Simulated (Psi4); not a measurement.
CH4Mg (SMILES [CH3][MgH]): methods side by side

CH4Mg has 6 atoms, charge 0, and is taken as a singlet. SMILES: `[CH3][MgH]`. The shape was relaxed beforehand at PBE0/def2-TZVP.

```csv
atom,x (Å),y (Å),z (Å)
C,-0.0073,-0.6814,-0.4193
Mg,0.4550,0.7203,1.0499
H,-0.5256,-0.2241,-1.2688
H,-0.6598,-1.4742,-0.0385
H,0.8876,-1.1702,-0.8185
H,0.8331,1.8721,2.2553
```

Quantity: the HOMO–LUMO gap, in eV. The values are calculated.

```tsv
level	kind	program	value (eV)	CPU time
PBE-D4/def2-TZVPP (density fitting)	GGA	Psi4	4.65	66 s
r2SCAN-D4/def2-TZVPP (density fitting)	meta-GGA	Psi4	5.39	2.8 min
B3LYP-D4/def2-TZVPP (density fitting)	global hybrid	Psi4	6.02	68 s
PBE0-D4/def2-TZVPP (density fitting)	global hybrid	Psi4	6.47	65 s
wB97M-V/def2-TZVPP (density fitting)	range-separated hybrid	Psi4	9.76	2.9 min
```

The values span 4.65 to 9.76 eV. Orbital gaps aren't excitation energies; they tend to grow with the share of exact exchange. Times are those of the runs behind each value, whatever else they computed, on shared processors: orders of magnitude only.

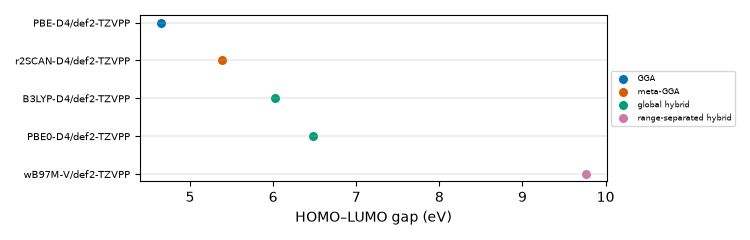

The values of the table, level by level.

Hardware for the timed runs behind this: 2 threads of AMD EPYC (Zen 3). The hosts were shared with other jobs.
